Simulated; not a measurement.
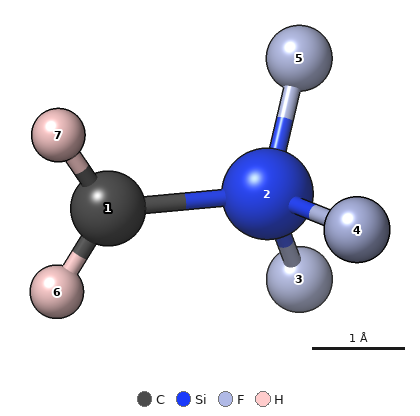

Figure 1. The input geometry (ball-and-stick view, seen at a tilt; atoms are numbered from 1 in the order of the input). Bond lengths as drawn: C–H 1.08 Å, C–Si 1.81 Å and F–Si 1.58 Å.

**Run report: CH2F3Si (charge +1), geometry relaxation**

- system: CH2F3Si, charge +1
- method: wB97X-V/def2-SVP, RKS

The geometry comes from this level: PBE0-D4/def2-TZVP. Figures and captions count atoms from 1; the log counts them from 0 in places.

Input
```yaml
basis:
  gaussian: {orbitals: def2-SVP}
crystal:
  periodic: [false, false, false]
  atoms:
    - {symbol: C, position_ang: [-0.691800, 0.401700, 0.763500]}
    - {symbol: Si, position_ang: [0.442900, -0.260900, -0.483500]}
    - {symbol: F, position_ang: [0.009400, 0.178500, -1.934200]}
    - {symbol: F, position_ang: [0.495400, -1.838000, -0.481100]}
    - {symbol: F, position_ang: [1.916900, 0.241300, -0.236600]}
    - {symbol: H, position_ang: [-1.731100, 0.616200, 0.542200]}
    - {symbol: H, position_ang: [-0.380400, 0.593100, 1.784100]}
total_charge: 1
hamiltonian: {xc: {name: wB97X-V}}
relax: {}
```

Hardware: 1 thread of Arm Neoverse V2, 128 GiB of memory available, shared host.

Launch command:
```bash
dft run molecule.yaml --threads 1 --pin off --max-ram 3480MiB --events-out events.jsonl --progress --plain --runs-dir runs
```

Output
```
The last accepted step is kept in runs//last_step.txt (removed where the run ends without a failure and the disk answers)
Functional definition: wB97X-V
  name "wB97X-V"
  parameter omega = 0.3/bohr
  parameter cx = 0.167
  parameter cx1 = 0.603
  parameter cx2 = 1.194
  parameter css0 = 0.556
  parameter css1 = -0.257
  parameter cos0 = 1.219
  parameter cos1 = -1.850
  parameter b = 6.0
  parameter c = 0.01
  exchange = spin_sum(e_x_unif_sr(omega)*poly(b97_u_x, 1 - cx, cx1, cx2)) + cx*exact_x_sr(omega) + exact_x_lr(omega)
  correlation = spin_sum(e_c_pw_same_spin*poly(b97_u_same, css0, css1))
      + integral(e_c_pw_opposite_spin*poly(b97_u_opposite, cos0, cos1)) + vv10(b, c)
852 factors; integrals over basis functions are off by at most 4.3e-4 eV
265 factors; integrals over basis functions are off by at most 3.8e-7 eV
mean field evaluation 1: about -17067.1482 eV, gradient 7.6e1 eV
mean field evaluation 2: about -17062.2663 eV, gradient 9.7e1 eV
mean field evaluation 4: about -17076.4936 eV, gradient 3.3e0 eV
mean field evaluation 8: about -17076.5237 eV, gradient 9.0e-2 eV
mean field evaluation 16: about -17076.5239 eV, gradient 1.4e-4 eV
mean field -17076.52385247 eV, -627.5506766947 hartree, gradient 6.4e-5 eV, S^2 0.000000; 0 other end points of the search recorded, 0 dependent functions left out
the calculation of the forces begins
reference -17076.52385122 eV, -627.5506766486 hartree; 24, 24 occupied and 60, 60 virtual orbitals, 852 factors
relax step   1: F+E_penalty+E_count = -17076.52385247 eV  Δ(F+E_penalty+E_count) = +0.000e0 eV  max|allowed force component| = 3.618e0 eV/Å  Δτ_max = 0.0000 Å  (30 SCF iters, accepted)
these checks for a lower state are left out or cut short: starts, cluster_reference, orbital_swaps, neighbouring_geometries, increment
852 factors; integrals over basis functions are off by at most 4.4e-4 eV
265 factors; integrals over basis functions are off by at most 3.9e-7 eV
mean field -17076.85475934 eV, -627.5628372980 hartree, gradient 2.4e-5 eV, S^2 0.000000; 0 other end points of the search recorded, 0 dependent functions left out
[... from here on the field's lines of each further geometry are left out, up to the last ...]
relax step   2: F+E_penalty+E_count = -17076.85475934 eV  Δ(F+E_penalty+E_count) = -3.309e-1 eV  max|allowed force component| = 2.097e0 eV/Å  Δτ_max = 0.0632 Å  (34 SCF iters, accepted)
relax step   3: F+E_penalty+E_count = -17076.90463273 eV  Δ(F+E_penalty+E_count) = -4.987e-2 eV  max|allowed force component| = 1.494e0 eV/Å  Δτ_max = 0.1830 Å  (35 SCF iters, accepted)
relax step   4: F+E_penalty+E_count = -17076.99730911 eV  Δ(F+E_penalty+E_count) = -9.268e-2 eV  max|allowed force component| = 9.551e-1 eV/Å  Δτ_max = 0.1340 Å  (34 SCF iters, accepted)
relax step   5: F+E_penalty+E_count = -17077.04086024 eV  Δ(F+E_penalty+E_count) = -4.355e-2 eV  max|allowed force component| = 4.999e-1 eV/Å  Δτ_max = 0.0677 Å  (31 SCF iters, accepted)
relax step   6: F+E_penalty+E_count = -17077.05442055 eV  Δ(F+E_penalty+E_count) = -1.356e-2 eV  max|allowed force component| = 2.064e-1 eV/Å  Δτ_max = 0.0471 Å  (30 SCF iters, accepted)
relax step   7: F+E_penalty+E_count = -17077.05747409 eV  Δ(F+E_penalty+E_count) = -3.054e-3 eV  max|allowed force component| = 3.411e-2 eV/Å  Δτ_max = 0.0321 Å  (32 SCF iters, accepted)
relax step   8: F+E_penalty+E_count = -17077.05816401 eV  Δ(F+E_penalty+E_count) = -6.899e-4 eV  max|allowed force component| = 2.628e-2 eV/Å  Δτ_max = 0.0247 Å  (31 SCF iters, accepted)
relax step   9: F+E_penalty+E_count = -17077.05837391 eV  Δ(F+E_penalty+E_count) = -2.099e-4 eV  max|allowed force component| = 1.280e-2 eV/Å  Δτ_max = 0.0162 Å  (30 SCF iters, accepted)
relax step  10: F+E_penalty+E_count = -17077.05779240 eV  Δ(F+E_penalty+E_count) = +5.815e-4 eV  max|allowed force component| = 6.841e-2 eV/Å  Δτ_max = 0.0058 Å  (30 SCF iters, rejected (line search))
the calculation of the forces begins
reference -17077.05840175 eV, -627.5703210186 hartree; 24, 24 occupied and 60, 60 virtual orbitals, 852 factors
relax step  11: F+E_penalty+E_count = -17077.05840301 eV  Δ(F+E_penalty+E_count) = -2.910e-5 eV  max|allowed force component| = 1.657e-3 eV/Å  Δτ_max = 0.0029 Å  (27 SCF iters, accepted)
```

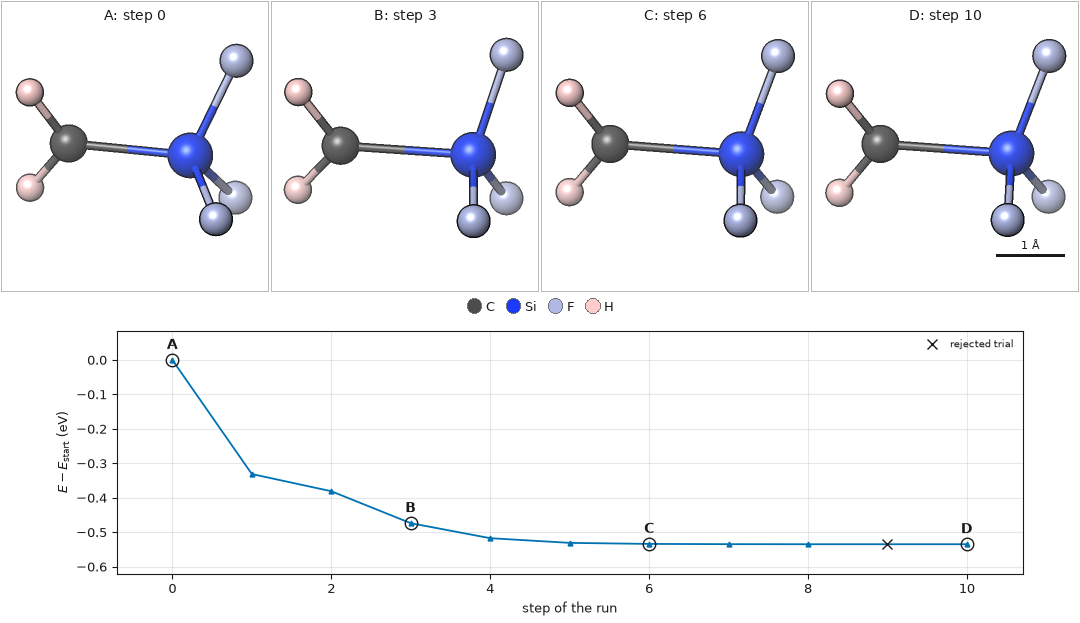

Figure 2. Frames of the relaxation (ball-and-stick view, seen at a tilt) above the curves, on which the letters mark them (the first geometry is step 0 here and step 1 in the log).

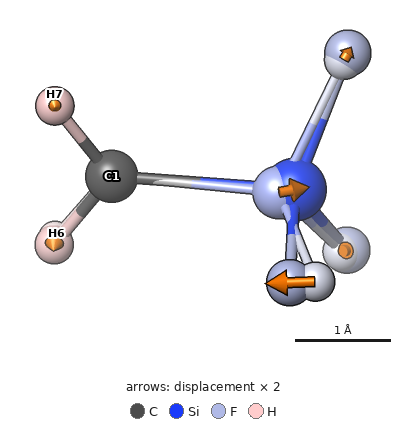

Figure 3. Start (faint) and end (solid) with the displacements as orange arrows, magnified 2 times (ball-and-stick view, seen at a tilt). The two geometries are laid on each other by the best rigid fit. Over 10 geometry steps the energy falls by 0.535 eV. Largest force component: 3.6 eV/Å at the start, 0.0017 eV/Å at the end. The line search rejected the trial step at point 9 (counted from 0) and went back. The largest move after the best rigid fit is that of F4, 0.27 Å. Largest moves by element: F 0.27 Å, Si 0.17 Å, H 0.11 Å, C 0.03 Å. Distances before and after: C1–Si2 1.812 → 1.941 Å, C1–H6 1.084 → 1.108 Å, Si2–F3 1.577 → 1.571 Å, Si2–F4 1.578 → 1.582 Å. Among the angles that change: C1–Si2–F4 112.7° → 94.4°, F3–Si2–F4 106.8° → 115.1°, F3–Si2–F5 108.2° → 114.4°. (Atoms are counted from 1 in the order of the input.)

```
852 factors; integrals over basis functions are off by at most 3.8e-4 eV
265 factors; integrals over basis functions are off by at most 4.0e-7 eV
mean field -17077.05840301 eV, -627.5703210648 hartree, gradient 1.8e-5 eV, S^2 0.000000; 1 other end points of the search recorded, 0 dependent functions left out
the calculation of the forces begins
reference -17077.05840175 eV, -627.5703210186 hartree; 24, 24 occupied and 60, 60 virtual orbitals, 852 factors
Total energy: -17077.05840175 eV, -627.5703210186 hartree
Atom 0 at    -0.676462     0.382733     0.747487 Å, force    -0.001424     0.000239     0.001581 eV/Å
Atom 1 at     0.556638    -0.249914    -0.611326 Å, force     0.001119    -0.000570    -0.001169 eV/Å
Atom 2 at     0.020324     0.237897    -2.005505 Å, force     0.001385    -0.000269     0.000821 eV/Å
Atom 3 at     0.309603    -1.780455    -0.295234 Å, force    -0.000072     0.000994     0.000054 eV/Å
Atom 4 at     1.987541     0.284476    -0.242179 Å, force    -0.001039    -0.000270    -0.001271 eV/Å
Atom 5 at    -1.760780     0.511726     0.559824 Å, force     0.001657     0.000028     0.001480 eV/Å
Atom 6 at    -0.375565     0.545436     1.801332 Å, force    -0.001627    -0.000152    -0.001496 eV/Å
Dipole moment:    -0.927242     0.529009     1.020355 e Å
```

Trajectory as extended XYZ (Å, eV, eV/Å), 11 frames, from step=1 to step=11
```
7
Properties=species:S:1:pos:R:3:forces:R:3 step=1 energy=-17076.52385
C    -0.6918    0.4017    0.7635   -1.0370   0.3280   1.1739
Si    0.4429   -0.2609   -0.4835    3.2656  -1.7337  -3.6177
F     0.0094    0.1785   -1.9342   -0.6588   0.5333   0.1928
F     0.4954   -1.8380   -0.4811   -0.7430  -0.1628   0.8289
F     1.9169    0.2413   -0.2366   -0.1434   0.5702   0.6741
H    -1.7311    0.6162    0.5422   -0.8719   0.2416  -0.1133
H    -0.3804    0.5931    1.7841    0.1885   0.2234   0.8612
7
Properties=species:S:1:pos:R:3:forces:R:3 step=2 energy=-17076.85476
C    -0.6980    0.3811    0.7705   -0.5639   0.4616   0.6398
Si    0.4829   -0.2782   -0.5292    1.9104  -1.1492  -2.0966
F    -0.0032    0.1962   -1.9547   -0.3461   0.2929   0.3304
F     0.4747   -1.8580   -0.4577   -0.4826   0.1657   0.5239
F     1.9353    0.2621   -0.2242   -0.3138   0.3063   0.3794
H    -1.7501    0.6263    0.5461   -0.2070  -0.0361   0.0172
H    -0.3803    0.6024    1.8037    0.0030  -0.0412   0.2058
7
Properties=species:S:1:pos:R:3:forces:R:3 step=3 energy=-17076.90463
C    -0.6558    0.4737    0.7267   -0.8732  -1.4944   0.9139
Si    0.5652   -0.2746   -0.6226   -0.0319  -0.3088   0.1372
F    -0.0134    0.2289   -2.0060    0.2672  -0.2277   0.2977
F     0.3524   -1.8437   -0.3223    0.0838   1.4206  -0.1631
F     1.9833    0.3001   -0.2178   -0.3293  -0.2546  -0.2434
H    -1.7777    0.5372    0.5664    0.8739   0.4238  -0.0738
H    -0.3927    0.5104    1.8301    0.0096   0.4411  -0.8685
7
Properties=species:S:1:pos:R:3:forces:R:3 step=4 energy=-17076.99731
C    -0.6814    0.3445    0.7515   -0.4238   0.9551   0.4922
Si    0.5682   -0.2851   -0.6259   -0.3030  -0.4690   0.3834
F    -0.0175    0.2351   -1.9964    0.2255  -0.1110   0.2351
F     0.3696   -1.8423   -0.3428    0.1628   0.6111  -0.2125
F     1.9718    0.3071   -0.2094   -0.2737  -0.1321  -0.1992
H    -1.7707    0.5990    0.5553    0.7814  -0.4360   0.0888
H    -0.3787    0.5735    1.8222   -0.1692  -0.4181  -0.7878
7
Properties=species:S:1:pos:R:3:forces:R:3 step=5 energy=-17077.04086
C    -0.6781    0.3551    0.7487   -0.0381   0.4999   0.0308
Si    0.5654   -0.2722   -0.6221   -0.2916   0.0990   0.3324
F    -0.0028    0.2387   -1.9975    0.1238  -0.0790   0.0344
F     0.3300   -1.8035   -0.3041    0.1134  -0.0319  -0.1268
F     1.9733    0.3070   -0.2227   -0.0540  -0.0904  -0.1189
H    -1.7571    0.5610    0.5476    0.2506  -0.2038   0.0823
H    -0.3695    0.5458    1.8045   -0.1040  -0.1938  -0.2343
7
Properties=species:S:1:pos:R:3:forces:R:3 step=6 energy=-17077.05442
C    -0.6800    0.3898    0.7490   -0.0966  -0.0960   0.1284
Si    0.5473   -0.2737   -0.6017    0.1799   0.0716  -0.2064
F     0.0064    0.2303   -1.9904   -0.0174   0.0013   0.0402
F     0.3580   -1.8176   -0.3392   -0.0658  -0.0220   0.0762
F     1.9665    0.2927   -0.2268   -0.0438  -0.0035   0.0207
H    -1.7601    0.5558    0.5604    0.0366   0.0225  -0.0211
H    -0.3768    0.5546    1.8030    0.0071   0.0261  -0.0381
7
Properties=species:S:1:pos:R:3:forces:R:3 step=7 energy=-17077.05747
C    -0.6772    0.3806    0.7509    0.0023   0.0225  -0.0260
Si    0.5536   -0.2659   -0.6079   -0.0087  -0.0306   0.0110
F     0.0076    0.2415   -1.9916    0.0008  -0.0039  -0.0115
F     0.3340   -1.8051   -0.3220   -0.0050   0.0341   0.0004
F     1.9747    0.2874   -0.2295    0.0333   0.0034  -0.0030
H    -1.7571    0.5289    0.5540   -0.0149  -0.0104   0.0214
H    -0.3744    0.5644    1.8006   -0.0077  -0.0152   0.0076
7
Properties=species:S:1:pos:R:3:forces:R:3 step=8 energy=-17077.05816
C    -0.6773    0.3823    0.7487   -0.0086   0.0068   0.0103
Si    0.5549   -0.2566   -0.6083    0.0171  -0.0068  -0.0263
F     0.0149    0.2399   -1.9980   -0.0051   0.0010  -0.0104
F     0.3205   -1.7910   -0.3068   -0.0077   0.0013   0.0089
F     1.9826    0.2852   -0.2380    0.0118   0.0032   0.0073
H    -1.7602    0.5188    0.5560    0.0124  -0.0024   0.0199
H    -0.3740    0.5533    1.8009   -0.0198  -0.0030  -0.0098
7
Properties=species:S:1:pos:R:3:forces:R:3 step=9 energy=-17077.05837
C    -0.6767    0.3826    0.7478   -0.0021   0.0037   0.0027
Si    0.5561   -0.2508   -0.6106    0.0103  -0.0008  -0.0113
F     0.0193    0.2382   -2.0043    0.0017   0.0001   0.0024
F     0.3112   -1.7820   -0.2971   -0.0023  -0.0017   0.0026
F     1.9866    0.2845   -0.2411   -0.0030   0.0000  -0.0013
H    -1.7609    0.5125    0.5584    0.0082  -0.0003   0.0120
H    -0.3743    0.5468    1.8012   -0.0128  -0.0010  -0.0070
7
Properties=species:S:1:pos:R:3:forces:R:3 step=10 energy=-17077.05779 accepted=F
C    -0.6733    0.3852    0.7441   -0.0568  -0.0484   0.0618
Si    0.5584   -0.2521   -0.6134   -0.0594  -0.0218   0.0635
F     0.0194    0.2392   -2.0038   -0.0067   0.0011  -0.0637
F     0.3086   -1.7823   -0.2943    0.0135   0.0369  -0.0159
F     1.9855    0.2861   -0.2409    0.0684   0.0038  -0.0001
H    -1.7590    0.5111    0.5625    0.0063   0.0141  -0.0350
H    -0.3784    0.5446    1.8001    0.0347   0.0143  -0.0107
7
Properties=species:S:1:pos:R:3:forces:R:3 step=11 energy=-17077.05840
C    -0.6765    0.3827    0.7475   -0.0014   0.0002   0.0016
Si    0.5566   -0.2499   -0.6113    0.0011  -0.0006  -0.0012
F     0.0203    0.2379   -2.0055    0.0014  -0.0003   0.0008
F     0.3096   -1.7805   -0.2952   -0.0001   0.0010   0.0001
F     1.9875    0.2845   -0.2422   -0.0010  -0.0003  -0.0013
H    -1.7608    0.5117    0.5598    0.0017   0.0000   0.0015
H    -0.3756    0.5454    1.8013   -0.0016  -0.0002  -0.0015
```

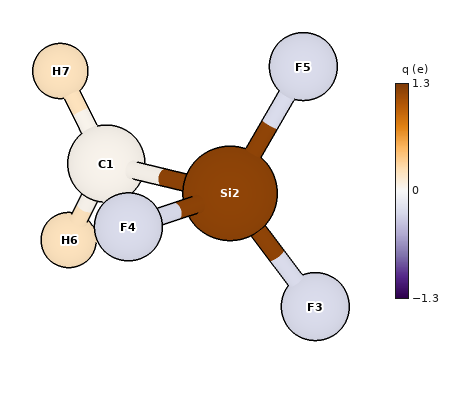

Figure 4. Mulliken charges, as the colour of each atom (ball-and-stick view, seen at a tilt; atoms are numbered from 1 in the order of the input). By element: C +0.04, Si +1.22, F −0.24 and H +0.23 e.

Results in brief

| quantity | value |
| --- | --- |
| outcome | converged |
| total energy | −627.570321 hartree |
| basis functions | 84 |
| largest force | 0.002 eV/Å |
| SCF solution under orbital rotations | stable |
| wall time | 1.8 min |
| peak memory | 0.23 GiB |
